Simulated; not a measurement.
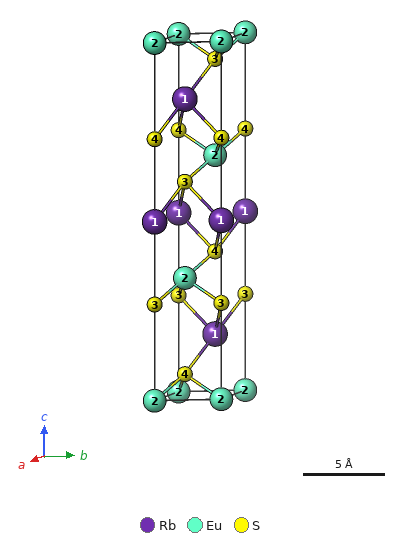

**Figure 1.** The structure as given in the input (ball-and-stick view of the cell 3 times as large as that of the calculation, set on its symmetry axes, seen slightly off an axis; atoms are numbered from 1 in the order of the input). An atom can appear more than once, as a periodic image. Near neighbours in the periodic cell (some may lie outside the picture): Rb has 6 S at 3.32 Å; Eu has 6 S at 2.81 Å; S has 3 Eu at 2.81 Å and 3 Rb at 3.32 Å.

# Single-point calculation of RbEuS₂ (part 1 of 2)

RbEuS₂ (R-3m, 4 atoms in the cell), computed with DFT PBEsol+U, spin-orbit coupling, plane waves, PAW, Ueff = 4 eV on Eu f.

It belongs to a series of runs on one base structure; here: spin-orbit coupling, moments along [0, 0, 1]. Figures and captions count atoms from 1; the log counts them from 0 in places.

**Log**
```
Warning: output.stress: scf.convergence.dr2_threshold = 1e-9 eV is looser than the 4e-10 eV advised for a printed stress (1e-10 eV for each atom of the cell: 4). What an SCF threshold leaves in a stress goes as its square root, and in the free energy as the threshold itself, and one threshold admits the most on a small cell: of the crystals measured, under no hybrid functional and no lock of the moments, on runs that ended without the residual-converged pass, on stresses that held no estimate of that error, the worst erred by over 100 MPa in a component at 1e-7 eV an atom and by under 5 at 1e-10. Set scf.convergence.dr2_threshold to 4e-10 eV or tighter. The threshold is an SCF's pass mark: one that does not reach it within its budget of iterations ends unconverged, or closes short of it on a stop that the run arms, and scf.convergence.dr2_threshold's page says what that costs each kind of run
Warning: checkpoint.read: spin treatment differs: saved collinear, current noncollinear; the saved charge density seeds this run and the saved magnetisation is carried along the axis that this deck's starting moments share; the saved density holds an absolute magnetisation of 6.9e0 μB; saved orbitals are not carried; the saved PAW projector densities are carried along that axis; the saved DFT+U occupations are carried along that axis
basis.fft_grid_basis auto: the FFT boxes are laid along the combinations [[1, 0, -1], [0, 1, -1], [0, 0, 1]] of the cell's own vectors, 4.177, 4.177 and 7.825 Å long. The dense box has 30×30×54 points. Along the cell's own vectors, as sized, it would have 54×54×54, 3.24 times as many. Of the 6 symmetry operations that the crystal satisfies within crystal.symmetry.tolerance (time reversal apart; of a slab, those that keep its plane) the dense box along the cell's own vectors carries 6, and the one as laid loses 4 of those. basis.fft_grid_basis: typed keeps the cell's own vectors: state it where this run's energies or levels are differenced outside the engine with another run's, or held beside a run that keeps those vectors.
Rb: projections on atomic orbitals take those of the free atom [Ar 3d10] 4s2 4p6 5s1, of charge +0.00 (hamiltonian.pseudopotentials.projection_atoms); the dataset's partial waves leave at most 8.4e-9 of an orbital's norm unspanned inside its sphere
Eu: projections on atomic orbitals take those of the free atom [Kr 4d10] 4f7 5s2 5p6 5d0 6s2, of charge +0.00 (hamiltonian.pseudopotentials.projection_atoms); the dataset's partial waves leave at most 9.9e-4 of an orbital's norm unspanned inside its sphere
S: projections on atomic orbitals take those of the free atom [Ne] 3s2 3p4, of charge +0.00 (hamiltonian.pseudopotentials.projection_atoms); the dataset's partial waves leave at most 1.5e-11 of an orbital's norm unspanned inside its sphere
band count auto-derived: 52, from the close of a first SCF at 46 (N_el = 38.0; filled up to band 38; 46 by the electrons, moments and atoms)
Engine: dft, x86_64-unknown-linux-gnu
Pseudopotentials: kind: paw_fr
Pseudopotential: Rb, paw_fr, valence charge 9, recommended cutoff 420 eV (normal), Rb.paw#standard-fr
Pseudopotential: Eu, paw_fr, valence charge 17, recommended cutoff 420 eV (normal), Eu.paw#standard-fr
Pseudopotential: S, paw_fr, valence charge 6, recommended cutoff 420 eV (normal), S.paw#standard-fr
Functional definition: PBEsol
  exchange = pbesol_x
  correlation = pbesol_c
Crystal: 4 atoms, lattice volume = 112.490 Å³
Basis set: ecut = 420 eV, 2167 PW (Γ), FFT grids on a1−a3, a2−a3, a3, exchange–correlation on 60×60×108 points (8 copies of the dense FFT grid, shifted against one another)
Bands: 46, of which v1, the nominal top of the filled ones, is band 38 counted from 1 (37 counted from 0)
Symmetry: 6 space group operations + 6 with time reversal
Magnetic group: BNS 166.101 (UNI 1331), of the structure as read, at distance tolerance 4.8e-5 Å
k-points: 65 of 512 (time reversal used)
Projection manifold: j_resolved (fully-relativistic pseudo-atomic orbitals)
Non-local potential: Rb, projectors of the file, l = 0: 3, l = 1: 4, l = 2: 4
Non-local potential: Eu, projectors of the file, l = 0: 3, l = 1: 4, l = 2: 4, l = 3: 6
Non-local potential: S, projectors of the file, l = 0: 2, l = 1: 4, l = 2: 4
PAW form: soft (Blöchl's): semilocal exchange-correlation on the pseudo side does not see the compensation charge
PAW frozen core: Rb, regenerated for the run's functional, and the local potential with it (the file was generated under x = pbe(κ = 0.804, μ = 0.2195149727645171), c = pbe(β = 0.06672455060314922))
PAW frozen core: Eu, regenerated for the run's functional, and the local potential with it (the file was generated under x = pbe(κ = 0.804, μ = 0.2195149727645171), c = pbe(β = 0.06672455060314922))
PAW frozen core: S, regenerated for the run's functional, and the local potential with it (the file was generated under x = pbe(κ = 0.804, μ = 0.2195149727645171), c = pbe(β = 0.06672455060314922))
PAW one-centre angular grid: Rb, 110 points (default); XC on 64 Gauss nodes
PAW one-centre angular grid: Eu, 590 points (default); XC on 64 Gauss nodes
PAW one-centre angular grid: S, 110 points (default); XC on 64 Gauss nodes
Initial density: read from a saved state, or passed on in memory by an earlier SCF of this step, an earlier step, the calling program or the single point that the run made first
Starting moments: Σ|m| = 6.94 μB on 1 of 4 sites; this step starts from the density that it was given
Initial wavefunctions: pseudopotential atomic-orbital guess
Functional: x = pbesol(κ = 0.804, μ = 0.12345679012345678), c = pbesol(β = 0.046)
iter 1 solved again at ethr=4.31e-5 eV; its pass at ethr=3.10e-3 eV (dr2=1.64e-2 eV) is discarded
SCF iter   1: F=—  HF=-13666.573727 eV  |F-HF|=—  |Δ(HF+E_count)|=         —  Δρ=5.44e-3  dr2=1.85e-2  dr2_m=5.20e-3  ethr=4.31e-5  |M|=5.99e0 ∫|m|=6.81e0 μB  |m|>n=0.0e0 m-floor=0.0e0 τ_xc=1.1e-15 mc-row=0.0e0  β_m=0.30  ⟨swp⟩=4.3  Hψ=23951  notcnv=0  defer=1
preconditioner: auto → Kerker (q_TF=auto, 2.277 Å⁻¹)  [metal: Δε(μ)=0.008 eV  Ē_g=10.165 eV  σ=0.050 eV  W_gap=0.09  n_scr=28 (ndim 8)  ℏωp=19.8 eV  f_vac=0.037  D(μ)=2.60/eV (n_scr^D=16)]
spin=Noncollinear: Kerker preconditioning applied to the charge; magnetization (m_x, m_y, m_z) channels mix plain (no charge-response kernel on spin).
SCF iter   2: F=—  HF=-13666.592225 eV  |F-HF|=—  |Δ(HF+E_count)|=   1.85e-2  Δρ=3.39e-3  dr2=6.71e-3  dr2_m=2.16e-3  ethr=4.31e-5  |M|=5.98e0 ∫|m|=6.82e0 μB  |m|>n=0.0e0 m-floor=0.0e0 τ_xc=2.6e-4 mc-row=0.0e0  β_m=0.65  ⟨swp⟩=3.2  Hψ=4873  notcnv=0  defer=1
SCF iter   3: F=—  HF=-13666.642949 eV  |F-HF|=—  |Δ(HF+E_count)|=   5.07e-2  Δρ=9.67e-3  dr2=1.07e-1  dr2_m=2.42e-2  ethr=1.77e-5  |M|=5.97e0 ∫|m|=6.65e0 μB  |m|>n=0.0e0 m-floor=0.0e0 τ_xc=1.1e-3 mc-row=0.0e0  β_m=0.14  ⟨swp⟩=3.2  Hψ=7288  notcnv=0  defer=1  recentre
SCF iter   4: F=—  HF=-13666.617646 eV  |F-HF|=—  |Δ(HF+E_count)|=   2.53e-2  Δρ=9.30e-4  dr2=2.78e-4  dr2_m=1.33e-4  ethr=1.77e-5  |M|=5.98e0 ∫|m|=6.82e0 μB  |m|>n=0.0e0 m-floor=0.0e0 τ_xc=6.5e-4 mc-row=0.0e0  β_m=0.39  ⟨swp⟩=4.4  Hψ=7525  notcnv=0  defer=4
SCF iter   5: F=—  HF=-13666.652120 eV  |F-HF|=—  |Δ(HF+E_count)|=   3.45e-2  Δρ=1.06e-3  dr2=4.43e-4  dr2_m=2.98e-4  ethr=7.32e-7  |M|=5.95e0 ∫|m|=6.72e0 μB  |m|>n=0.0e0 m-floor=0.0e0 τ_xc=1.8e-3 mc-row=0.0e0  β_m=0.69  ⟨swp⟩=4.6  Hψ=10645  notcnv=0  defer=147
SCF iter   6: F=—  HF=-13666.655172 eV  |F-HF|=—  |Δ(HF+E_count)|=   3.05e-3  Δρ=2.02e-3  dr2=5.19e-3  dr2_m=1.01e-3  ethr=7.32e-7  |M|=5.95e0 ∫|m|=6.76e0 μB  |m|>n=0.0e0 m-floor=0.0e0 τ_xc=1.9e-3 mc-row=0.0e0  β_m=0.85  ⟨swp⟩=2.8  Hψ=6071  notcnv=0  defer=149  recentre
SCF iter   7: F=—  HF=-13666.656283 eV  |F-HF|=—  |Δ(HF+E_count)|=   1.11e-3  Δρ=8.35e-4  dr2=7.57e-4  dr2_m=1.81e-4  ethr=7.32e-7  |M|=5.95e0 ∫|m|=6.76e0 μB  |m|>n=0.0e0 m-floor=0.0e0 τ_xc=1.9e-3 mc-row=0.0e0  β_m=0.92  ⟨swp⟩=3.3  Hψ=6871  notcnv=0  defer=149
SCF iter   8: F=—  HF=-13666.657879 eV  |F-HF|=—  |Δ(HF+E_count)|=   1.60e-3  Δρ=1.49e-3  dr2=2.78e-3  dr2_m=4.66e-4  ethr=7.32e-7  |M|=5.95e0 ∫|m|=6.72e0 μB  |m|>n=0.0e0 m-floor=0.0e0 τ_xc=1.9e-3 mc-row=0.0e0  β_m=0.85  ⟨swp⟩=2.5  Hψ=5659  notcnv=0  defer=149  recentre
SCF iter   9: F=—  HF=-13666.657884 eV  |F-HF|=—  |Δ(HF+E_count)|=   5.69e-6  Δρ=5.46e-4  dr2=2.73e-4  dr2_m=7.71e-5  ethr=7.32e-7  |M|=5.95e0 ∫|m|=6.74e0 μB  |m|>n=0.0e0 m-floor=0.0e0 τ_xc=1.8e-3 mc-row=0.0e0  β_m=0.88  ⟨swp⟩=2.8  Hψ=6073  notcnv=0  defer=149
SCF iter  10: F=—  HF=-13666.657921 eV  |F-HF|=—  |Δ(HF+E_count)|=   3.64e-5  Δρ=1.30e-4  dr2=9.54e-6  dr2_m=4.75e-6  ethr=7.20e-7  |M|=5.95e0 ∫|m|=6.74e0 μB  |m|>n=0.0e0 m-floor=0.0e0 τ_xc=1.8e-3 mc-row=0.0e0  β_m=0.94  ⟨swp⟩=2.0  Hψ=3197  notcnv=0  defer=149
SCF iter  11: F=—  HF=-13666.657962 eV  |F-HF|=—  |Δ(HF+E_count)|=   4.15e-5  Δρ=1.66e-4  dr2=3.54e-5  dr2_m=6.71e-6  ethr=2.51e-8  |M|=5.95e0 ∫|m|=6.74e0 μB  |m|>n=0.0e0 m-floor=0.0e0 τ_xc=1.8e-3 mc-row=0.0e0  β_m=0.94  ⟨swp⟩=3.4  Hψ=6434  notcnv=0  defer=149
SCF iter  12: F=—  HF=-13666.657974 eV  |F-HF|=—  |Δ(HF+E_count)|=   1.18e-5  Δρ=2.53e-4  dr2=7.95e-5  dr2_m=1.61e-5  ethr=2.51e-8  |M|=5.95e0 ∫|m|=6.74e0 μB  |m|>n=0.0e0 m-floor=0.0e0 τ_xc=1.8e-3 mc-row=0.0e0  β_m=0.97  ⟨swp⟩=2.3  Hψ=5991  notcnv=0  defer=140  recentre
SCF iter  13: F=—  HF=-13666.657970 eV  |F-HF|=—  |Δ(HF+E_count)|=   3.62e-6  Δρ=3.61e-5  dr2=1.67e-6  dr2_m=3.40e-7  ethr=2.51e-8  |M|=5.95e0 ∫|m|=6.74e0 μB  |m|>n=0.0e0 m-floor=0.0e0 τ_xc=1.8e-3 mc-row=0.0e0  β_m=0.94  ⟨swp⟩=2.3  Hψ=5305  notcnv=0  defer=140
SCF iter  14: F=—  HF=-13666.657964 eV  |F-HF|=—  |Δ(HF+E_count)|=   6.52e-6  Δρ=1.68e-5  dr2=3.11e-7  dr2_m=7.33e-8  ethr=4.38e-9  |M|=5.95e0 ∫|m|=6.74e0 μB  |m|>n=0.0e0 m-floor=0.0e0 τ_xc=1.8e-3 mc-row=0.0e0  β_m=0.97  ⟨swp⟩=2.0  Hψ=4179  notcnv=0  defer=140
SCF iter  15: F=—  HF=-13666.657964 eV  |F-HF|=—  |Δ(HF+E_count)|=   3.34e-9  Δρ=8.47e-7  dr2=1.01e-9  dr2_m=2.18e-10  ethr=8.19e-10  |M|=5.95e0 ∫|m|=6.74e0 μB  |m|>n=0.0e0 m-floor=0.0e0 τ_xc=1.8e-3 mc-row=0.0e0  β_m=0.99  ⟨swp⟩=2.0  Hψ=3401  notcnv=0  defer=140
SCF iter  16: F=—  HF=-13666.657964 eV  |F-HF|=—  |Δ(HF+E_count)|=   3.59e-9  Δρ=8.79e-7  dr2=1.05e-9  dr2_m=1.96e-10  ethr=2.63e-12  |M|=5.95e0 ∫|m|=6.74e0 μB  |m|>n=0.0e0 m-floor=0.0e0 τ_xc=1.8e-3 mc-row=0.0e0  β_m=0.99  ⟨swp⟩=20.2  Hψ=21087  notcnv=0
SCF iter  17: F=—  HF=-13666.657964 eV  |F-HF|=—  |Δ(HF+E_count)|=  7.59e-10  Δρ=9.07e-7  dr2=1.20e-9  dr2_m=1.65e-10  ethr=2.66e-12  |M|=5.95e0 ∫|m|=6.74e0 μB  |m|>n=0.0e0 m-floor=0.0e0 τ_xc=1.8e-3 mc-row=0.0e0  β_m=0.89  ⟨swp⟩=2.5  Hψ=5335  notcnv=0
SCF iter  18: F=-13666.657964 eV  HF=-13666.657964 eV  |F-HF|=1.09e-11  |Δ(HF+E_count)|=  3.64e-12  Δρ=1.68e-7  dr2=3.51e-11  dr2_m=7.75e-12  ethr=2.63e-12  |M|=5.95e0 ∫|m|=6.74e0 μB  |m|>n=0.0e0 m-floor=0.0e0 τ_xc=1.8e-3 mc-row=0.0e0  ⟨swp⟩=4.2  Hψ=12620  notcnv=0
SCF 1, on 46 bands, converged in 18 iterations: F = -13666.657964 eV; the run's SCF on all bands comes behind
  greatest PAW one-centre occupation: 0.988 electrons in one spin orbital (limit 2), on the Eu atom at site 1 (counted from 0), in its partial waves of l = 0
The result of the SCF on 46 bands, without a stress, told ahead of the SCF on all bands, whose result is the run's:
SCF converged after 18 iterations
Magnetization: |M| = 5.9544 μB,  M = (-0.0000, -0.0000, +5.9544) μB
Absolute magnetization: 6.7390 μB (∫|m|, with the PAW one-centre terms)
  site 0: m = (+0.0000, +0.0000, -0.0084) μB, |m| = 0.0084 μB  (R = 1.37 Å)
  site 1: m = (-0.0000, -0.0000, +6.2151) μB, |m| = 6.2151 μB  (R = 1.16 Å)
  site 2: m = (+0.0000, +0.0000, -0.1542) μB, |m| = 0.1542 μB  (R = 1.16 Å)
  site 3: m = (+0.0000, +0.0000, -0.1542) μB, |m| = 0.1542 μB  (R = 1.16 Å)
Free energy (F): -13666.657964 eV
Harris-Foulkes:  -13666.657964 eV  (|F-HF|=1.09e-11)
Internal energy: -13666.654889 eV  (E = F + TS)
E sigma→0 (E₀):  -13666.656426 eV
Entropy (-TS):   -0.003075 eV (-0.769 meV/atom)
Fermi energy:    6.168832 eV
--- Per-component energies (eV) ---
  E_band       = -144.104180
  E_kinetic    = 771.938610
  E_local      = -3281.610062  (includes V_loc(G=0)·N_el)
  E_nonlocal   = 678.246715
  E_hartree    = 1236.946848
  E_xc         = -505.348947
  E_vxc        = -523.544791  (∫ρ·V_xc dr)
  E_hubbard    = 0.586494  (on-site DFT+U / exact-exchange correction)
  E_vhub       = -11.583988  (the Hubbard potential's part of the band-sum identity)
  E_paw        = -10018.741242  (= ΣΔE_a)
  E_vpaw       = -251.444233  (= ΣTr[D̂ρ^β])
  E_aug_tail   = 0.000002  (compensation charges beyond the density's cutoff)
  E_ewald      = -2549.509477
  E_core_change = 0.836170  (= ΣΔE_core)
  E_smearing   = -0.003075  (= −TS)
  E_closure    = 0.000000  (closes the sum)
  Σ components = -13666.657964   (vs F -13666.657964, Δ=0.00e0)
--- Hubbard shell moments (per corrected site; Tr N, ν in electrons; μ in μ_B) ---
  shell 0: Tr N=6.3785  μ_S=(-0.0000, -0.0000, +6.2487)  μ_L=(+0.0000, +0.0000, -0.8559)  μ=(+0.0000, -0.0000, +5.3928)  ν=0.2121 along (-0.000, -0.000, +1.000)
--- Forces (eV/Å), atoms counted from 1 ---
  atom   1  Rb     0.00000000     0.00000000     0.00000000
  atom   2  Eu     0.00000000     0.00000000    -0.00000000
  atom   3  S      0.00000000    -0.00000000     0.00814894
  atom   4  S     -0.00000000     0.00000000    -0.00814894
  max |Σ_I F_I| component: 2.31e-18 eV/Å
--- Band table (eV; the first three rows and the last of 65) ---
  k-point 0: bands = ["-34.7020", "-31.9223", "-19.5806", "-19.5750", "-15.5481", "-14.9282", "-12.0639", "-11.1991", "-10.6831", "-10.1054", "-5.1370", "-5.0250", "-4.7918", "-4.7692", "-3.9668", "-3.9608", "-3.2884", "-3.2822", "-3.0001", "-2.9779", "2.9344", "3.0487", "3.2025", "3.4075", "3.4394", "3.4815", "3.4849", "3.5004", "4.4068", "4.4240", "4.4310", "4.4560", "5.4280", "5.7114", "5.8921", "6.0054", "6.3284", "6.3966", "6.7269", "9.5676", "9.5999", "9.7002", "9.7010", "9.9951", "10.3030", "10.3268"]
  k-point 1: bands = ["-34.7007", "-31.9204", "-19.5753", "-19.5697", "-15.5601", "-14.9305", "-12.0945", "-11.2141", "-10.6715", "-10.1518", "-5.0490", "-4.9575", "-4.7762", "-4.7422", "-3.9983", "-3.9906", "-3.3226", "-3.3157", "-3.0646", "-3.0416", "2.9247", "3.0510", "3.1816", "3.4258", "3.4837", "3.4951", "3.5803", "3.6901", "4.3766", "4.3974", "4.4995", "4.5105", "5.4207", "5.4749", "5.7046", "5.8019", "5.8310", "6.1779", "6.6764", "9.5871", "9.9858", "9.9925", "10.0295", "10.0991", "10.3741", "10.5941"]
```

The PBEsol+U single point with spin-orbit coupling behind this (4 atoms in its input) took 2.8 min of wall time on 4 threads of Intel Xeon at 2.5 GHz (Skylake/Cascade Lake), with a peak memory of 1.7 GiB. Command: `dft run input.yaml --threads 4 --pin off --max-ram 9216MiB --backend cpu --events-out ev --progress --plain --runs-dir out`. The host was shared with other jobs. The program was a development build.
